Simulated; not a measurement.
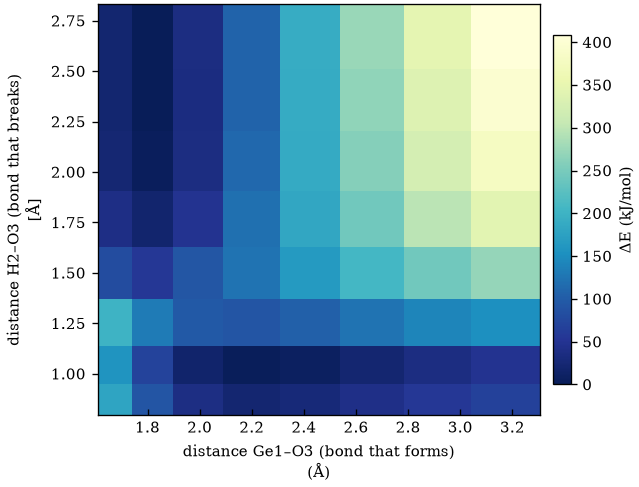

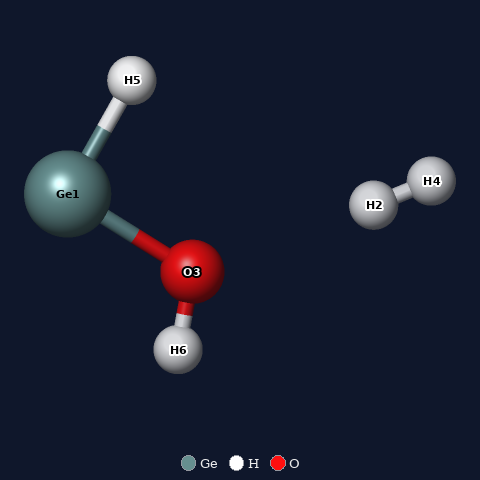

Energy landscape of the reacting system GeH4O (fragments GeH₂ + H₂O where the first distance is long, GeH₂O + H₂ where the second is long). The first coordinate is: distance Ge1–O3 (bond that forms); the second: distance H2–O3 (bond that breaks). Relaxed at each point: all other coordinates. Grid: 8 × 8 points. Points are written as (first, second). Energies: kJ/mol, counted from the lowest grid point. Energies and slopes of some neighbouring points disagree (a jump in structure or state, or too coarse a mesh). The reference is spin-restricted, so regions where a bond is pulled apart into radicals lie too high. All numbers below come from RKS wB97X-V/def2-SVP.

Drawn: one coloured cell a grid point. The second picture is the structure at the lowest point.

> Describe this landscape.

The lowest grid point is at (1.806 Å, 2.358 Å). Some other grid points that lie below all their computed neighbours, which need not make them true minima: (2.194 Å, 1.031 Å) (2.4 kJ/mol higher). The highest grid point, (3.174 Å, 2.673 Å), lies 408 kJ/mol above the lowest.

Time for the 64 points that were run: 37 min on 1 thread of Arm Neoverse V1 (shared host).
